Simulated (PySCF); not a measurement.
# C4H4FNSe: a tour of settings, part 2 of 2

PySCF 2.14.0. Atoms count from 0. Earlier steps stand in the parts before.

**5. Nuclear shieldings: X3LYP/aug-cc-pVDZ**

What the job is given:

```
{"job": {"kind": "nmr", "xc": "X3LYP", "basis": "aug-cc-pVDZ", "pop": false, "scf": {"guess": "sap"}}, "charge": 0, "multiplicity": 1}
N      2.272671     1.850287     0.234731
C      1.670984     0.881012     0.313179
C      0.852103    -0.295786     0.404769
F      1.607294    -1.415302     0.587717
C     -0.204449    -0.433292    -0.697852
C     -1.414526     0.131173     0.046940
Se    -0.563720    -0.053292     1.839618
H      0.050238     0.091073    -1.620180
H     -0.329616    -1.493819    -0.919146
H     -1.602028     1.183128    -0.164684
H     -2.333528    -0.442512    -0.051056
```

Level: GIAO X3LYP/aug-cc-pVDZ NMR shielding, non-relativistic, gas phase.

Output:

```text
final grid: 101992 points
cycle   1  E = -2666.5816373107  dE =  3.711e+01  |g| = 7.700e+00  |ddm| = 8.463e+02
cycle   2  E = -2487.9451286525  dE =  1.786e+02  |g| = 2.032e+01  |ddm| = 8.395e+02
cycle   3  E = -2673.5232513097  dE = -1.856e+02  |g| = 1.066e+01  |ddm| = 1.954e+02
cycle   4  E = -2700.5556251057  dE = -2.703e+01  |g| = 4.708e+00  |ddm| = 3.011e+01
cycle   5  E = -2702.2599302989  dE = -1.704e+00  |g| = 5.328e+00  |ddm| = 1.878e+01
cycle   6  E = -2708.2208372921  dE = -5.961e+00  |g| = 2.885e+00  |ddm| = 1.370e+01
cycle   7  E = -2710.3055246839  dE = -2.085e+00  |g| = 1.257e+00  |ddm| = 8.019e+00
cycle   8  E = -2710.6192739869  dE = -3.137e-01  |g| = 6.747e-01  |ddm| = 4.058e+00
cycle   9  E = -2710.7273844882  dE = -1.081e-01  |g| = 2.494e-01  |ddm| = 1.581e+00
cycle  10  E = -2710.7398345435  dE = -1.245e-02  |g| = 8.672e-02  |ddm| = 5.506e-01
cycle  11  E = -2710.7410763943  dE = -1.242e-03  |g| = 3.573e-02  |ddm| = 2.119e-01
cycle  12  E = -2710.7414506596  dE = -3.743e-04  |g| = 8.580e-03  |ddm| = 8.750e-02
cycle  13  E = -2710.7414656425  dE = -1.498e-05  |g| = 3.575e-03  |ddm| = 2.729e-02
cycle  14  E = -2710.7414674916  dE = -1.849e-06  |g| = 2.949e-03  |ddm| = 1.178e-02
cycle  15  E = -2710.7414692255  dE = -1.734e-06  |g| = 3.261e-04  |ddm| = 4.998e-03
cycle  16  E = -2710.7414692539  dE = -2.844e-08  |g| = 8.754e-05  |ddm| = 8.440e-04
cycle  17  E = -2710.7414692558  dE = -1.866e-09  |g| = 2.131e-05  |ddm| = 2.975e-04
cycle  18  E = -2710.7414692559  dE = -1.319e-10  |g| = 4.957e-06  |ddm| = 6.849e-05
converged SCF energy = -2710.7414692559

GIAO shielding tensors (ppm)
atom      isotropic    diamagn.    paramagn.     s11        s22        s33       span
  0 N      -16.379     318.421    -334.799   -156.511   -120.662    228.036    384.547
  1 C       79.388     269.565    -190.176    -34.301    -23.756    296.223    330.524
  2 C      103.422     238.894    -135.472     56.081     98.694    155.491     99.410
  3 F      309.215     480.751    -171.537    265.087    310.081    352.476     87.390
  4 C      149.047     203.024     -53.977    120.158    147.921    179.063     58.906
  5 C      175.067     214.326     -39.259    151.932    175.233    198.035     46.104
  6 Se    1112.648    2985.381   -1872.733    108.921   1092.871   2136.153   2027.232
  7 H       28.508      31.133      -2.626     24.665     26.317     34.540      9.874
  8 H       28.072      27.288       0.783     24.933     27.316     31.966      7.033
  9 H       28.300      32.781      -4.481     24.509     26.517     33.876      9.367
 10 H       28.889      31.964      -3.075     24.730     26.525     35.413     10.683
```

It took 47 s on 1 thread of Intel Xeon Platinum 8488C, shared host; peak memory 0.8 GiB.

This run: δ C1 114.5, C2 90.4, C4 44.8, C5 18.8, H8 3.91, H9 3.69 ppm.

**6. Indirect couplings: HCTH407/pcSseg-1+pcJ-1**

The job, as its differences from that of step 5:

```diff
@@ -1,2 +1,2 @@
-{"job": {"kind": "nmr", "xc": "X3LYP", "basis": "aug-cc-pVDZ", "pop": false, "scf": {"guess": "sap"}}, "charge": 0, "multiplicity": 1}
+{"job": {"kind": "j", "xc": "HCTH407", "basis": "pcJ-1", "scf": {"max_cycle": 74}}, "charge": 0, "multiplicity": 1}
 N      2.272671     1.850287     0.234731
```

Level: HCTH407/pcJ-1 Se:pcSseg-1 indirect spin-spin coupling, non-relativistic, gas phase.

Output:

```text
final grid: 101992 points
cycle   1  E = -2711.8361307217  dE = -1.609e-01  |g| = 9.001e-01  |ddm| = 3.236e+00
cycle   2  E = -2711.3472775073  dE =  4.889e-01  |g| = 1.717e+00  |ddm| = 1.806e+00
cycle   3  E = -2711.8620889336  dE = -5.148e-01  |g| = 5.879e-01  |ddm| = 1.564e+00
cycle   4  E = -2711.9259297245  dE = -6.384e-02  |g| = 2.497e-01  |ddm| = 4.835e-01
cycle   5  E = -2711.9378531814  dE = -1.192e-02  |g| = 5.692e-02  |ddm| = 2.182e-01
cycle   6  E = -2711.9385284768  dE = -6.753e-04  |g| = 1.766e-02  |ddm| = 6.784e-02
cycle   7  E = -2711.9385894171  dE = -6.094e-05  |g| = 5.821e-03  |ddm| = 1.864e-02
cycle   8  E = -2711.9385957413  dE = -6.324e-06  |g| = 2.382e-03  |ddm| = 8.737e-03
cycle   9  E = -2711.9385974763  dE = -1.735e-06  |g| = 5.977e-04  |ddm| = 3.539e-03
cycle  10  E = -2711.9385975682  dE = -9.187e-08  |g| = 1.734e-04  |ddm| = 7.305e-04
cycle  11  E = -2711.9385975740  dE = -5.850e-09  |g| = 8.364e-05  |ddm| = 2.526e-04
cycle  12  E = -2711.9385975754  dE = -1.407e-09  |g| = 3.405e-05  |ddm| = 9.285e-05
cycle  13  E = -2711.9385975757  dE = -2.856e-10  |g| = 3.818e-06  |ddm| = 3.136e-05
converged SCF energy = -2711.9385975757

Indirect spin-spin couplings (Hz)
  i      j    bonds     total        FC       PSO       DSO        SD
  0 N    1 C    1     -8.460    -3.493     0.589    -0.030    -5.526
  0 N    2 C    2      4.507     4.768    -0.217     0.034    -0.078
  0 N    3 F    3      1.064    -0.567     0.402     0.129     1.099
  0 N    4 C    3     -0.519    -0.453    -0.116     0.021     0.029
  0 N    8 H    4     -0.246    -0.192    -0.243     0.163     0.026
  1 C    2 C    1     74.697    76.262    -2.007     0.442         -
  1 C    3 F    2     28.980    30.608    -2.795     0.216     0.951
  1 C    4 C    2      0.480     0.507    -0.119     0.091         -
  1 C    5 C    3      0.427     0.377     0.019     0.031         -
  1 C    7 H    3      4.384     4.198    -0.188     0.374         -
  1 C    8 H    3      3.769     3.674     0.345    -0.250         -
  1 C   10 H    4      0.661     0.694     0.315    -0.348         -
  2 C    3 F    1   -349.059  -352.878    -6.831     1.289     9.361
  2 C    4 C    1     29.748    29.601    -0.260     0.407         -
  2 C    5 C    2     -7.393    -7.328    -0.222     0.157         -
  2 C    7 H    2     -3.898    -4.130    -0.028     0.260         -
  2 C    8 H    2     -9.755   -10.134     0.014     0.365         -
  2 C    9 H    3      0.370     0.290    -0.001     0.081         -
  2 C   10 H    3      9.706     9.820     0.127    -0.241         -
  3 F    4 C    2     16.565    11.766     2.116     0.112     2.571
  3 F    5 C    3      6.127     7.685    -1.389    -0.254     0.085
  3 F    7 H    3      1.848     0.744     1.899    -0.900     0.104
  3 F    8 H    3     21.185    20.827    -0.101     0.986    -0.527
  3 F    9 H    4      8.897     9.781     0.694    -1.703     0.125
  3 F   10 H    4     -2.532    -1.969     0.883    -1.201    -0.245
  4 C    5 C    1     25.572    24.934     0.327     0.311         -
  4 C    7 H    1    116.747   115.291     0.371     1.084         -
  4 C    8 H    1    118.812   117.344     0.311     1.157         -
  4 C    9 H    2     -2.764    -3.029     0.217     0.049         -
  4 C   10 H    2     -3.033    -3.300     0.265     0.002         -
  5 C    7 H    2     -2.054    -2.357     0.278     0.025         -
  5 C    8 H    2     -5.375    -5.687     0.210     0.103         -
  5 C    9 H    1    132.322   130.987     0.143     1.192         -
  5 C   10 H    1    131.890   130.604     0.135     1.152         -
  7 H    8 H    2    -13.751   -14.263     2.220    -1.707         -
  7 H    9 H    3      7.955     7.552    -0.163     0.566         -
  7 H   10 H    3      2.066     1.820     1.607    -1.361         -
  8 H    9 H    3      8.806     8.552     2.395    -2.141         -
  8 H   10 H    3     10.360     9.899    -0.255     0.716         -
  9 H   10 H    2     -8.662    -9.607     2.668    -1.723         -
```

Wall time 40 s (1 thread of Intel Xeon Platinum 8488C, shared host); peak memory 0.75 GiB.

The cap on cycles was not reached: the SCF converged in 13 cycles.

A choice of the couplings up to four bonds, sorted by the number of bonds; isotopes 13C, 19F, 1H, 15N:

```tsv
pair	bonds	J (Hz)	Fermi contact (Hz)	dihedral (°)
C2–F3	1	-349.1	-352.9	–
C5–H9	1	132.3	131.0	–
C5–H10	1	131.9	130.6	–
C4–H8	1	118.8	117.3	–
C4–H7	1	116.7	115.3	–
C1–C2	1	74.7	76.3	–
C2–C4	1	29.7	29.6	–
C4–C5	1	25.6	24.9	–
N0–C1	1	-8.5	-3.5	–
C1–F3	2	29.0	30.6	–
F3–C4	2	16.6	11.8	–
H7–H8	2	-13.8	-14.3	–
C2–H8	2	-9.8	-10.1	–
H9–H10	2	-8.7	-9.6	–
C2–C5	2	-7.4	-7.3	–
C5–H8	2	-5.4	-5.7	–
N0–C2	2	4.5	4.8	–
C2–H7	2	-3.9	-4.1	–
F3–H8	3	21.2	20.8	16
H8–H10	3	10.4	9.9	-21
C2–H10	3	9.7	9.8	–
H8–H9	3	8.8	8.6	-149
H7–H9	3	8.0	7.6	-25
F3–C5	3	6.1	7.7	–
C1–H7	3	4.4	4.2	25
C1–H8	3	3.8	3.7	146
H7–H10	3	2.1	1.8	104
F3–H9	4	8.9	9.8	–
F3–H10	4	-2.5	-2.0	–
```

The spin-dipole term was solved for some atoms only; pairs without it lack that part.

The response was solved for the nuclei of C, F, H, N alone, so couplings that need other nuclei can be missing.

Quadrupole couplings from the field gradients of the same density:

```tsv
atom	isotope	eQq/h (MHz)	η
N0	14N	-4.190	0.18
```

Joined with the shifts from before (PBE0/pcSseg-1, unscaled), the couplings predict the line list below for 400 MHz.

¹H NMR δ 3.91 (m, 1H), 3.57 (dtd, J = 8.9, 8.7, 8.0 Hz, 1H), 3.11 (m, 1H), 2.98 (m, 1H).

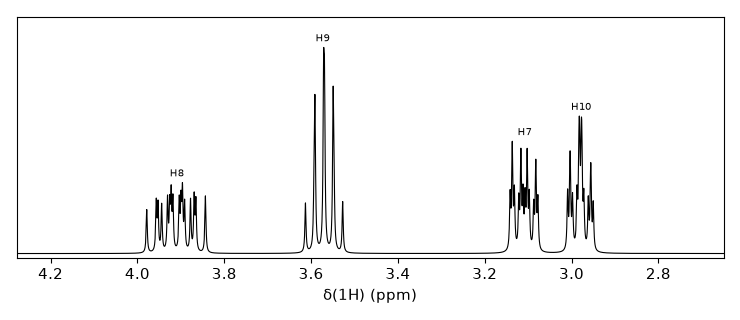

Simulated proton spectrum at 400 MHz, by exact diagonalisation of each spin system; lines 1.2 Hz wide, exchangeable protons uncoupled.

**7. Run by run: NMR shifts**

Shifts (ppm) of some atoms, chosen among heavy atoms and hydrogens apart, with basis size and wall time:

```tsv
run	C1	C4	C5	H7	H10	N0	F3	functions	time
PBE0/pcSseg-1	122.3	46.6	17.7	3.11	2.98	319.5	-135.3	163	23 s
X3LYP/aug-cc-pVDZ	114.5	44.8	18.8	3.48	3.10	285.7	-123.9	210	47 s
```

**8. Side by side: electronic excitations**

Excitations and ground-state properties, with basis size and wall time:

```tsv
run	lowest singlet (eV)	brightest (eV)	f	gap (eV)	α (Å³)	μ (D)	functions	time
PBE0/def2-SVPD	3.58	5.88	0.100	5.20	11.37	4.05	196	28 s
B97-2/Sadlej pVTZ	3.57	5.46	0.007	4.91	11.60	4.03	244	43 s
```

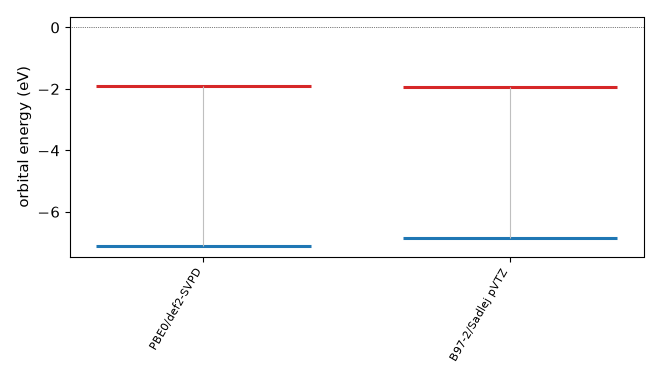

HOMO (blue) and LUMO (red) run by run.

**9. Outcome**

What follows sums up all 2 parts.

```
                                              quantity                        value
                ¹³C shifts against TMS (PBE0/pcSseg-1)  122.3, 91.2, 46.6, 17.7 ppm
                 ¹H shifts against TMS (PBE0/pcSseg-1)   3.91, 3.57, 3.11, 2.98 ppm
                ¹⁵N shifts against NH3 (PBE0/pcSseg-1)                    319.5 ppm
              ¹⁹F shifts against CFCl3 (PBE0/pcSseg-1)                   -135.3 ppm
             ⁷⁷Se shifts against Me2Se (PBE0/pcSseg-1)                      782 ppm
                       lowest singlet (PBE0/def2-SVPD)  3.58 eV (346 nm), f = 0.002
              brightest single state of those computed  state 4, 5.88 eV, f = 0.100
                                        lowest triplet                      3.03 eV
largest coupling of the table (HCTH407/pcSseg-1+pcJ-1)     ¹J(C,F) C2–F3, -349.1 Hz
                              range of the shift of N0           285.7 to 319.5 ppm
                           range of the lowest singlet              3.57 to 3.58 eV
```

**Reading.** Single values in the summary come from the first run of each kind that ended normally (PBE0/pcSseg-1; PBE0/def2-SVPD; HCTH407/pcSseg-1+pcJ-1), which need not be the best level. C1 (nitrile carbon) lies farthest downfield among carbon, at 122.3 ppm; this is the usual window of a C≡N carbon, which has no attached hydrogen. At PBE0/pcSseg-1: The largest span, 2180 ppm, is at Se6, where the paramagnetic term is -2021 ppm. The lowest singlet, at 3.58 eV, is HOMO→LUMO 0.98 and is weak; of the 6 states computed, the strongest absorption comes from state 4 at 5.88 eV. The lowest triplet lies 0.55 eV below the lowest singlet (triplets in Tamm-Dancoff, singlets in full TDDFT). Of the pairs tabulated at HCTH407/pcSseg-1+pcJ-1, C2–F3 couples most strongly (-349.1 Hz; Fermi contact -352.9 Hz). Couplings across rotatable bonds belong to this one conformer; where others are populated, the observed values are averages. Among the atoms with a shift in every run: Across the 2 runs the shift of N0 moves most, between 285.7 (X3LYP/aug-cc-pVDZ) and 319.5 ppm (PBE0/pcSseg-1). The lowest singlet runs from 3.57 eV (B97-2/Sadlej pVTZ) to 3.58 eV (PBE0/def2-SVPD), while the orbital gap spans 4.91 to 5.20 eV. The lowest state need not be the same one in every run. The runs solved for a few states only, so the brightest column depends on that window. Spin-orbit coupling is left out, which matters for shieldings and couplings at and beside the heavy atoms.
